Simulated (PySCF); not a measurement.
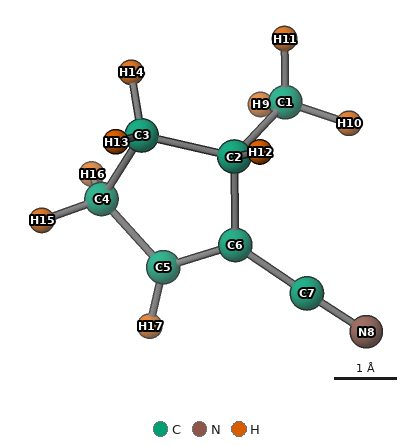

Fig. 1: The structure (ball-and-stick view, seen at a tilt; atoms are numbered from 1 in the order of the input). Bond lengths as drawn: C–C 1.33 to 1.54 Å, C–H 1.08 to 1.09 Å and C–N 1.15 Å.

## NMR shielding calculation, with input and output: C7H9N

- system: C7H9N
- method: GIAO LDA/pcSseg-1 NMR shielding, non-relativistic, gas phase (PySCF 2.14.0)

The geometry comes from this level: GFN2-xTB. It belongs to a series of runs on one base structure; here: LDA/pcSseg-1; aux def2-universal-jkfit. Figures and captions count atoms from 1; the log counts them from 0 in places.

The input:
```
{"job": {"kind": "nmr", "xc": "LDA", "basis": "pcSseg-1", "pop": true, "scf": {"aux": "def2-universal-jkfit"}}, "charge": 0, "multiplicity": 1}
C      1.833780    -0.023454     0.110125
C      0.516739     0.197463    -0.634729
C     -0.283244    -1.104516    -0.835405
C     -1.346015    -1.119642     0.276110
C     -1.422083     0.306185     0.712731
C     -0.422488     1.031759     0.209117
C     -0.179851     2.394725     0.436490
N      0.040938     3.508283     0.606560
H      1.655141    -0.533859     1.054404
H      2.314971     0.929666     0.319888
H      2.510485    -0.626858    -0.490674
H      0.730436     0.689787    -1.588122
H     -0.772994    -1.088205    -1.809520
H      0.363386    -1.979163    -0.797480
H     -2.310638    -1.491758    -0.071789
H     -1.042509    -1.745793     1.120551
H     -2.193052     0.667411     1.371834
```

The first line tells a small driver script what to run in PySCF; the rest is the geometry in Å.

Run on 1 CPU thread, shared host.

Run as:
```bash
OMP_NUM_THREADS=1 python <driver script> task.json out
```

Log:
```
final grid: 137800 points
cycle   1  E = -323.7694150482  dE =  8.694e-01  |g| = 6.463e-01  |ddm| = 3.925e+00
cycle   2  E = -323.5237583616  dE =  2.457e-01  |g| = 1.205e+00  |ddm| = 1.911e+00
cycle   3  E = -323.8397777604  dE = -3.160e-01  |g| = 4.240e-01  |ddm| = 1.383e+00
cycle   4  E = -323.8782856539  dE = -3.851e-02  |g| = 9.438e-02  |ddm| = 3.833e-01
cycle   5  E = -323.8803265525  dE = -2.041e-03  |g| = 2.197e-02  |ddm| = 1.335e-01
cycle   6  E = -323.8804261281  dE = -9.958e-05  |g| = 1.055e-02  |ddm| = 3.439e-02
cycle   7  E = -323.8804479172  dE = -2.179e-05  |g| = 5.676e-03  |ddm| = 1.385e-02
cycle   8  E = -323.8804561775  dE = -8.260e-06  |g| = 1.145e-03  |ddm| = 5.623e-03
cycle   9  E = -323.8804564977  dE = -3.202e-07  |g| = 2.566e-04  |ddm| = 1.424e-03
cycle  10  E = -323.8804565155  dE = -1.771e-08  |g| = 3.659e-05  |ddm| = 3.557e-04
cycle  11  E = -323.8804565157  dE = -2.065e-10  |g| = 2.198e-05  |ddm| = 6.022e-05
converged SCF energy = -323.8804565157

GIAO shielding tensors (ppm)
atom      isotropic    diamagn.    paramagn.     s11        s22        s33       span
  0 C      160.988     248.373     -87.385    144.285    156.048    182.631     38.345
  1 C      131.316     244.843    -113.527    103.585    133.818    156.544     52.958
  2 C      147.885     247.628     -99.743    119.075    152.071    172.509     53.435
  3 C      144.286     249.416    -105.130    119.345    143.483    170.030     50.686
  4 C       23.463     249.483    -226.020    -87.070     25.684    131.774    218.843
  5 C       51.353     262.804    -211.452    -43.351     69.524    127.886    171.237
  6 C       58.198     256.060    -197.862    -59.961    -50.829    285.384    345.345
  7 N      -65.643     343.183    -408.826   -217.548   -195.725    216.344    433.892
  8 H       30.447      30.286       0.162     26.776     29.530     35.036      8.259
  9 H       29.768      29.630       0.138     24.888     28.514     35.901     11.013
 10 H       30.171      29.293       0.878     26.021     27.436     37.057     11.036
 11 H       28.133      30.880      -2.747     25.079     26.607     32.713      7.634
 12 H       28.874      29.895      -1.021     23.683     27.544     35.395     11.712
 13 H       29.645      30.361      -0.716     25.549     28.650     34.737      9.188
 14 H       28.525      28.234       0.291     24.090     26.576     34.909     10.819
 15 H       28.275      28.914      -0.640     24.534     26.234     34.055      9.521
 16 H       24.634      30.362      -5.727     23.101     23.814     26.988      3.887
```

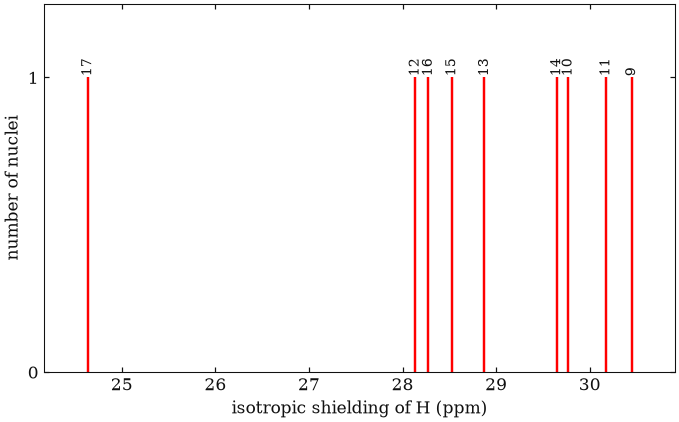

Fig. 2: Isotropic shieldings of the hydrogen nuclei in this fixed geometry, labelled by atom number; shielding grows to the right, so chemical shift grows to the left. The least shielded is H17 (24.6 ppm), the most shielded H9 (30.4 ppm).

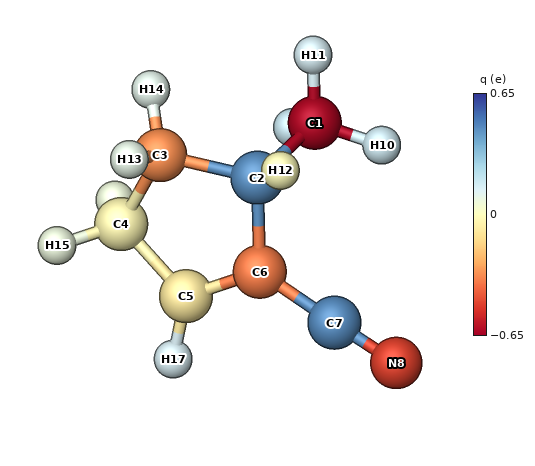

Fig. 3: ESP-fitted charges, as the colour of each atom (ball-and-stick view, seen on its broad side; atoms are numbered from 1 in the order of the input). By element: C −0.62 to +0.46, N −0.48 and H −0.01 to +0.18 e.

Key numbers:

| quantity | value |
| --- | --- |
| outcome | converged |
| total energy | −323.880457 hartree |
| HOMO | −6.62 eV |
| LUMO | −2.35 eV |
| dipole moment | 4.63 D |
| isotropic shielding, C | 23.5 to 161.0 ppm |
| isotropic shielding, N | −65.6 ppm |
| isotropic shielding, H | 24.6 to 30.4 ppm |
| wall time | 24 s |
| peak memory | 0.65 GiB |

Notes:

Settings chosen away from the usual ones: LDA/pcSseg-1; aux def2-universal-jkfit.

Hardware: one thread of Arm Neoverse V1. The machine was shared with other jobs.
